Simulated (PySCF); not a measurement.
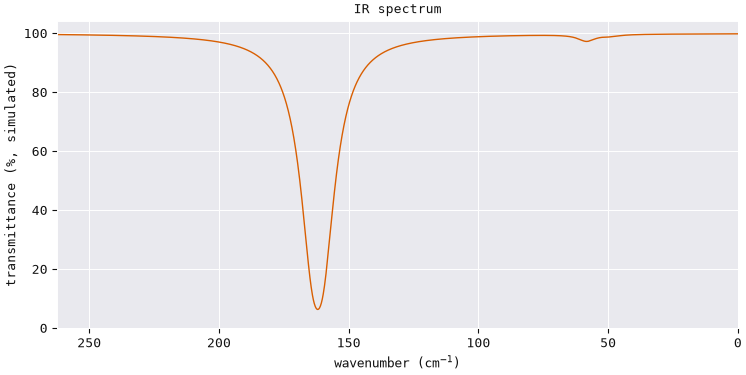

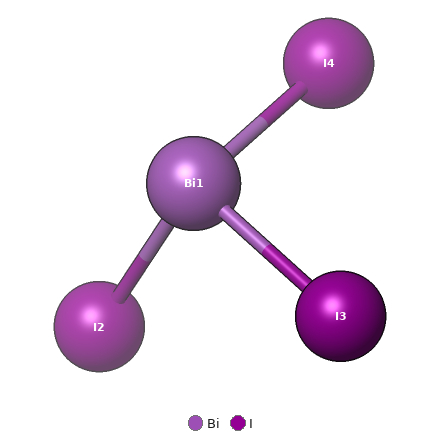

Infrared spectrum of BiI₃, singlet (point group C3v). Unscaled harmonic wavenumbers and double-harmonic intensities, B3LYP/def2-SVP (ECP), PySCF, isolated molecule. The structure is the lowest point that the starts tried gave, with the shape that electron-pair counting expects. Degenerate modes count as one line, with their intensities summed. Lorentzian lines of 8 cm⁻¹ full width. Close modes add up in the curve.

List the modes.

```tsv
cm⁻¹	km/mol	symmetry
48.8	0.1	e (×2)
58.3	0.5	a1
161.9	52.4	e (×2)
162.3	2.9	a1
```

Note: spin-orbit coupling is left out, and with I and Bi it can shift these values; double-zeta basis on some or all atoms.
